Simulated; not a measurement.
# Ba (bcc): from the first guess to the electronic structure, part 2 of 2

Task: find the zero-pressure cell of Ba (bcc) and describe its electrons. Whether the element takes this structure at low temperature is a separate question.

unnamed code; DFT HSE06, scalar-relativistic, plane waves, PAW (the target; the first runs use scalar-relativistic PBE).

## (9) A single point with the electronic structure

The input, input.yaml:

```yaml
crystal:
  lattice:
    - [-2.5650922068, 2.5650922068, 2.5650922068]
    - [2.5650922068, -2.5650922068, 2.5650922068]
    - [2.5650922068, 2.5650922068, -2.5650922068]
  atoms:
    - { symbol: Ba, position: [0.0, 0.0, 0.0] }
basis:
  ecutwfc: 420
  ecutrho_ratio: 4
kpoints:
  mp_grid: { grid: [6, 6, 6] }
  band_path:
    path:
      - [[0.0, 0.0, 0.0], [0.5, -0.5, 0.5], [0.0, 0.0, 0.5], [0.0, 0.0, 0.0], [0.25, 0.25, 0.25], [0.5, -0.5, 0.5]]
      - [[0.25, 0.25, 0.25], [0.0, 0.0, 0.5]]
    npoints: 4
hamiltonian:
  xc: hse06
scf:
  occupations: { method: gaussian, width: 0.05 }
  n_extra_bands: 7
output:
  forces: true
  stress: true
  eigenvalues: true
  populations: true
  dos: { projected: true, de: 0.02 }
  bader: false
```

Output:

```text
Warning: output.stress: scf.convergence.dr2_threshold = 1e-7 eV (the SCF's general default) is looser than the 1e-10 eV advised for a printed stress (1e-10 eV for each atom of the cell: 1). What an SCF threshold leaves in a stress goes as its square root, and in the free energy as the threshold itself, and one threshold admits the most on a small cell: of the crystals measured, under no hybrid functional and no lock of the moments, on runs that ended without the residual-converged pass, on stresses that held no estimate of that error, the worst erred by over 100 MPa in a component at 1e-7 eV an atom and by under 5 at 1e-10. Set scf.convergence.dr2_threshold to 1e-10 eV or tighter. The threshold is an SCF's pass mark: one that does not reach it within its budget of iterations ends unconverged, or closes short of it on a stop that the run arms, and scf.convergence.dr2_threshold's page says what that costs each kind of run
Warning: output.stress: scf.exx.energy_threshold = 1e-6 eV is looser than the 1e-8 eV advised for a stress under a hybrid functional (1e-8 eV for each atom of the cell: 1). Every SCF of the exchange loop can meet its threshold on dr2 while the loop round them stops early: no threshold on dr2 bounds what that leaves in the stress. Set scf.exx.energy_threshold to 1e-8 eV or tighter. The threshold is the loop's pass mark: a loop that does not reach it within its budget of cycles ends unconverged, and scf.exx.energy_threshold's page has the law
Warning: RAYON_NUM_THREADS=4 ignored (pool sized by the plan → 4); use --threads N
scf.n_extra_bands = 7 over 5 filled bands (N_el = 10.0): the run solves 12 bands
Engine: dft, x86_64-unknown-linux-gnu
Pseudopotentials: kind: paw
Pseudopotential: Ba, paw, valence charge 10, recommended cutoff 420 eV (normal), Ba.paw
Functional definition: HSE06
  parameter a = 0.25
  parameter omega = 0.11/bohr
  exchange = pbe_x - a*pbe_x_sr(omega) + a*exact_x_sr(omega)
  correlation = pbe_c
Crystal: 1 atoms, lattice volume = 67.510 Å³
Basis set: ecut = 420 eV, 1289 PW (Γ), exchange–correlation on 60×60×60 points (8 copies of the dense FFT grid, shifted against one another)
Bands: 12, of which v1, the nominal top of the filled ones, is band 5 counted from 1 (4 counted from 0)
Symmetry: 48 space group operations
Space group: Im-3m (ITA 229), of the structure as read, at distance tolerance 4.1e-5 Å
k-points: 16 of 216
Non-local potential: Ba, projectors of the file, l = 0: 3, l = 1: 2, l = 2: 2, l = 3: 2
PAW form: soft (Blöchl's): semilocal exchange-correlation on the pseudo side does not see the compensation charge
PAW frozen core: Ba, regenerated for the run's functional, and the local potential with it (the file was generated under x = pbe(κ = 0.804, μ = 0.2195149727645171), c = pbe(β = 0.06672455060314922))
PAW one-centre angular grid: Ba, 194 points (default); XC on 64 Gauss nodes
Initial density: superposition of atomic densities (neutral atoms: chi_scale 0, normalization atom), corrected by the library's trained network
Initial wavefunctions: pseudopotential atomic-orbital guess
Functional: x = pbe(κ = 0.804, μ = 0.2195149727645171), c = pbe(β = 0.06672455060314922), warm-up for x = pbe(κ = 0.804, μ = 0.2195149727645171) + 0.25 (exact − pbe) at short range (hse, ω = 0.20786987370883472 Å⁻¹), c = pbe(β = 0.06672455060314922); HSE06 as pw.x's `hse` composes it (authors' and Libxc's form: `xc: wpbeh`)
SCF iter   1: F=—  HF=-5949.529296 eV  |F-HF|=—  |Δ(HF+E_count)|=         —  Δρ=9.53e-4  dr2=1.20e-3  ethr=1.77e-3  ⟨swp⟩=13.2  Hψ=1359  notcnv=2
preconditioner: auto → Kerker (q_TF=auto, 1.985 Å⁻¹)  [metal: Δε(μ)=0.051 eV  Ē_g=4.027 eV  σ=0.050 eV  W_gap=0.44  n_scr=12 (ndim 8)  ℏωp=6.4 eV  f_vac=0.000  D(μ)=1.60/eV (n_scr^D=12)]
SCF iter   2: F=—  HF=-5949.529415 eV  |F-HF|=—  |Δ(HF+E_count)|=   1.19e-4  Δρ=6.39e-4  dr2=6.18e-4  ethr=1.20e-5  ⟨swp⟩=5.4  Hψ=572  notcnv=0  defer=17
iter 3 solved again at ethr=1.78e-7 eV; its pass at ethr=6.18e-6 eV (dr2=1.78e-5 eV) is discarded
SCF iter   3: F=—  HF=-5949.529319 eV  |F-HF|=—  |Δ(HF+E_count)|=   9.64e-5  Δρ=1.68e-4  dr2=1.85e-5  ethr=1.78e-7  ⟨swp⟩=4.7  Hψ=845  notcnv=0  defer=8
SCF iter   4: F=—  HF=-5949.529317 eV  |F-HF|=—  |Δ(HF+E_count)|=   2.03e-6  Δρ=7.27e-5  dr2=3.21e-6  ethr=1.78e-7  ⟨swp⟩=2.6  Hψ=296  notcnv=0  defer=7
SCF iter   5: F=—  HF=-5949.529315 eV  |F-HF|=—  |Δ(HF+E_count)|=   1.75e-6  Δρ=1.06e-5  dr2=9.15e-8  ethr=3.21e-8  ⟨swp⟩=3.1  Hψ=306  notcnv=0  defer=5
SCF iter   6: F=—  HF=-5949.529315 eV  |F-HF|=—  |Δ(HF+E_count)|=   3.06e-7  Δρ=9.94e-6  dr2=6.35e-8  ethr=9.15e-10  ⟨swp⟩=5.2  Hψ=502  notcnv=0  defer=4
SCF iter   7: F=—  HF=-5949.529315 eV  |F-HF|=—  |Δ(HF+E_count)|=   2.70e-8  Δρ=5.00e-6  dr2=1.37e-8  ethr=6.35e-10  ⟨swp⟩=2.1  Hψ=281  notcnv=0  defer=2
SCF iter   8: F=-5949.529315 eV  HF=-5949.529315 eV  |F-HF|=7.28e-11  |Δ(HF+E_count)|=   3.68e-9  Δρ=7.27e-7  dr2=2.10e-10  ethr=1.37e-10  ⟨swp⟩=4.2  Hψ=370  notcnv=0  defer=2
SCF 1 converged in 8 iterations: F = -5949.529315 eV  dr2 = 2.10e-10
Initial density: handed on by an earlier stage of this run
Initial wavefunctions: those handed on with the density
Functional: x = pbe(κ = 0.804, μ = 0.2195149727645171) + 0.25 (exact − pbe) at short range (hse, ω = 0.20786987370883472 Å⁻¹), c = pbe(β = 0.06672455060314922); HSE06 as pw.x's `hse` composes it (authors' and Libxc's form: `xc: wpbeh`)
Exchange kernel: α = 0.2500, screened, ω = 0.2079 Å⁻¹, Wigner–Seitz truncation, v(0) = 1046.8936 eV·Å³, q-mesh 6×6×6, nearest image of the exchange supercell L = 26.66 Å, pair-density grid 15×15×15, without the augmentation charges, whose exchange is taken in its separable form by FFT convolution over the k-point mesh (sized by the pseudopotential files, 25×25×25 at the most), smooth part of the exact exchange by density-matrix convolution
Frozen-core exchange: fock
iter 1 solved again at ethr=1.08e-5 eV; its pass at ethr=1.00e-1 eV (dr2=1.08e-3 eV) is discarded
SCF iter   1: F=—  HF=-5954.323694 eV  |F-HF|=—  |Δ(HF+E_count)|=         —  Δρ=1.07e-3  dr2=1.82e-3  ethr=1.08e-5  ⟨swp⟩=10.4  Hψ=1334  notcnv=0
preconditioner: auto → none  [insulator: Δε(μ)=0.079 eV  Ē_g=4.721 eV  σ=0.050 eV  W_gap=0.55  n_scr=12 (ndim 8)  ℏωp=6.4 eV  f_vac=0.000  D(μ)=1.31/eV (n_scr^D=12)]
SCF iter   2: F=—  HF=-5954.323126 eV  |F-HF|=—  |Δ(HF+E_count)|=   5.68e-4  Δρ=4.48e-4  dr2=3.30e-4  ethr=1.08e-5  ⟨swp⟩=3.7  Hψ=401  notcnv=0  defer=4
SCF iter   3: F=—  HF=-5954.324588 eV  |F-HF|=—  |Δ(HF+E_count)|=   1.46e-3  Δρ=2.24e-4  dr2=4.18e-5  ethr=1.96e-6  ⟨swp⟩=5.0  Hψ=532  notcnv=0  defer=1
SCF iter   4: F=—  HF=-5954.324592 eV  |F-HF|=—  |Δ(HF+E_count)|=   3.93e-6  Δρ=7.38e-5  dr2=5.52e-6  ethr=3.84e-7  ⟨swp⟩=2.3  Hψ=280  notcnv=0  defer=1
SCF iter   5: F=-5954.324612 eV  HF=-5954.324612 eV  |F-HF|=1.39e-7  |Δ(HF+E_count)|=   2.03e-5  Δρ=2.50e-5  dr2=4.55e-7  ethr=3.71e-8  ⟨swp⟩=4.8  Hψ=594  notcnv=0  defer=7
SCF 2 stopped early in 5 iterations: F = -5954.324612 eV  dr2 = 4.55e-7
hybrid outer 1: dexx = +1.627e-3 eV, tail = 2.70e-6 eV
Exchange kernel: α = 0.2500, screened, ω = 0.2079 Å⁻¹, Wigner–Seitz truncation, v(0) = 1046.8936 eV·Å³, q-mesh 6×6×6, nearest image of the exchange supercell L = 26.66 Å, pair-density grid 15×15×15, without the augmentation charges, whose exchange is taken in its separable form by FFT convolution over the k-point mesh (sized by the pseudopotential files, 25×25×25 at the most), smooth part of the exact exchange by density-matrix convolution
Frozen-core exchange: fock
SCF iter   1: F=—  HF=-5954.324631 eV  |F-HF|=—  |Δ(HF+E_count)|=         —  Δρ=1.57e-5  dr2=7.94e-8  ethr=1.35e-7  ⟨swp⟩=8.1  Hψ=764  notcnv=0
preconditioner: auto → none  [insulator: Δε(μ)=0.084 eV  Ē_g=4.709 eV  σ=0.050 eV  W_gap=0.56  n_scr=12 (ndim 8)  ℏωp=6.4 eV  f_vac=0.000  D(μ)=1.29/eV (n_scr^D=12)]
SCF iter   2: F=-5954.324631 eV  HF=-5954.324631 eV  |F-HF|=7.10e-10  |Δ(HF+E_count)|=   1.14e-8  Δρ=6.60e-6  dr2=1.11e-8  ethr=6.64e-10  ⟨swp⟩=3.4  Hψ=352  notcnv=0
SCF 3 converged in 2 iterations: F = -5954.324631 eV  dr2 = 1.11e-8
  Residual-converged pass: ⟨swp⟩=4.5  Hψ=406  notcnv=0  max |occ|·‖R‖ = 2.2e-6 eV (tolerance 2.4e-6 eV)  dr2=1.14e-8  dr2_onsite=3.13e-10  max |Δocc| = 5.8e-10
hybrid outer 2: dexx = +5.084e-8 eV, tail = 2.40e-8 eV, Δε = 6.02e-4 eV (about 6.07e-5 eV left of the loop's levels)
NSCF: frozen V_eff on 26 k-points
hybrid SCF converged: 2 outer / 7 inner (+8 warm-up), last move |dexx| = 5.08e-8 eV, tail = 2.40e-8 eV
Stability not checked: this state was not tested for a lower state beside it, because the functional holds exact exchange (a hybrid, or Hartree-Fock), whose exchange loop this test does not read (fock_operator; see scf.lower_state_search)
Free energy (F): -5954.324631 eV
Frozen-core exchange: fock
Harris-Foulkes:  -5954.324631 eV  (|F-HF|=7.10e-10)
Internal energy: -5954.323020 eV  (E = F + TS)
E sigma→0 (E₀):  -5954.323825 eV
Entropy (-TS):   -0.001611 eV (-1.611 meV/atom)
Fermi energy:    5.505506 eV
--- Per-component energies (eV) ---
  E_band       = -103.598977
  E_kinetic    = 165.679169
  E_local      = -393.254445  (includes V_loc(G=0)·N_el)
  E_nonlocal   = 56.711527
  E_hartree    = 124.085475
  E_xc         = -133.759786
  E_vxc        = -107.110734  (∫ρ·V_xc dr)
  E_exx        = -17.983533  (= α·E_x^exact, valence–valence)
  E_paw        = -5244.914526  (= ΣΔE_a)
  E_vpaw       = -37.828561  (= ΣTr[D̂ρ^β])
  E_aug_tail   = -0.000002  (compensation charges beyond the density's cutoff)
  E_ewald      = -510.738672
  E_core_change = -0.148227  (= ΣΔE_core)
  E_smearing   = -0.001611  (= −TS)
  E_closure    = -0.000001  (closes the sum)
  Σ components = -5954.324631   (vs F -5954.324631, Δ=-9.09e-13)
--- Forces (eV/Å), atoms counted from 1 ---
  atom   1  Ba     0.00000000    -0.00000000     0.00000000
  max |Σ_I F_I| component: 2.63e-30 eV/Å
--- Stress (GPa, compression-positive) ---
        0.030910      -0.000000       0.000000
       -0.000000       0.030910      -0.000000
       -0.000000      -0.000000       0.030910
  P = ⅓ Tr σ = 0.0309 GPa (0.309 kbar)
--- Band table (eV; the first three rows and the last of 16) ---
  k-point 0: bands = ["-26.0243", "-9.9292", "-9.9292", "-9.9292", "2.1421", "7.6029", "7.6029", "7.6029", "8.9486", "8.9486", "11.3820", "11.3820"]
  k-point 1: bands = ["-26.0153", "-10.0369", "-9.9610", "-9.9301", "2.6765", "7.2190", "7.2197", "8.0851", "8.5934", "8.8962", "11.7950", "12.0914"]
  k-point 2: bands = ["-25.9973", "-10.2383", "-10.0238", "-9.9320", "3.8857", "6.4369", "6.6641", "8.8700", "9.0831", "9.4371", "11.4059", "12.3082"]
  k-point 15: bands = ["-25.9623", "-10.2018", "-10.2018", "-10.2018", "4.9361", "4.9361", "9.5284", "9.5284", "9.5284", "10.4509", "10.4509", "10.4509"]
--- Löwdin populations: 1 site ---
  site symbol       q [e]
     0     Ba      9.4677
  spilling = 0.053232 (of n_electrons = 10.000000)
```

It took 47 s on 4 threads of an x86-64 CPU, shared host; peak memory 1.5 GiB.

Read off: volume 67.510 Å³/atom, pressure 0.03 GPa, no gap.

Band energies at the corners of the path (eV from the Fermi level), the three nearest on each side:

```tsv
point	filled	empty
Γ	-3.36	2.10 2.10 2.10
H	-0.57 -0.57	4.02 4.02 4.02
N	-1.00	0.90 0.94 3.38
P		0.49 0.49 0.49
```

Where fewer filled levels are listed, no further ones lie within 9 eV under the Fermi level in the band file.

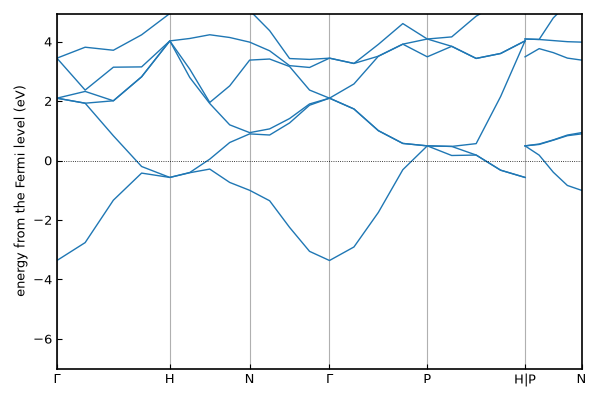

Bands along the path. Levels are joined in order of energy over 4 intervals a leg, so crossings can look like kinks. Deeper bands lie below the window.

Counts of states by energy window, in eV from the Fermi level:

```tsv
from	to	total	Ba 6s
-7	-6	0.00	0.00
-6	-5	0.00	0.00
-5	-4	0.00	0.00
-4	-3	0.01	0.01
-3	-2	0.20	0.18
-2	-1	0.53	0.47
-1	0	1.32	0.79
0	1	2.03	0.05
1	2	1.78	0.04
2	3	1.20	0.04
3	4	3.07	0.08
```

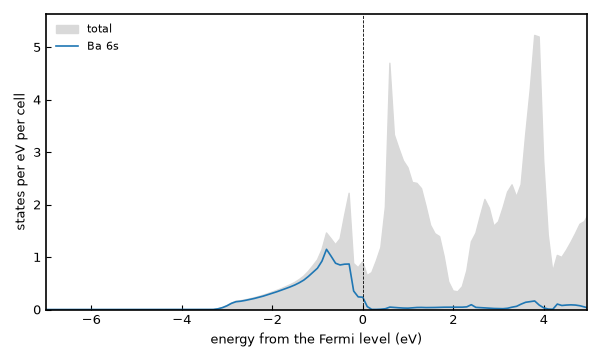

Total and projected density of states, in bins of 0.1 eV; the range shown is -7 to 4.945 eV.

The projection uses the shells of the potentials' files: it has no valence p orbitals on Ba, nor d on Ba, so such weight is missing from the shares.

## (10) Results

This closing draws on all 2 parts. Changes of volume or cell count from the first structure of part 1.

| quantity | value |
| --- | --- |
| space group | Im-3m (No. 229) |
| conventional cell | a = 5.130 Å, b = 5.130 Å, c = 5.130 Å, α = 90.00°, β = 90.00°, γ = 90.00° |
| volume | 67.510 Å³/atom |
| pressure | 0.03 GPa |
| gap | none (metal) |
| states at the Fermi level | about 1 per eV per cell |

**Reading.** From the first run shown, the volume went from 63.25 to 67.51 Å³/atom (+6.7 %) in 6 runs. The pressure is still 0.03 GPa there, so this is not yet the equilibrium volume. There is no gap at this level of theory. The program warned that the SCF threshold is loose for the stress of this hybrid run. For a metal under a hybrid functional this mesh is coarse.
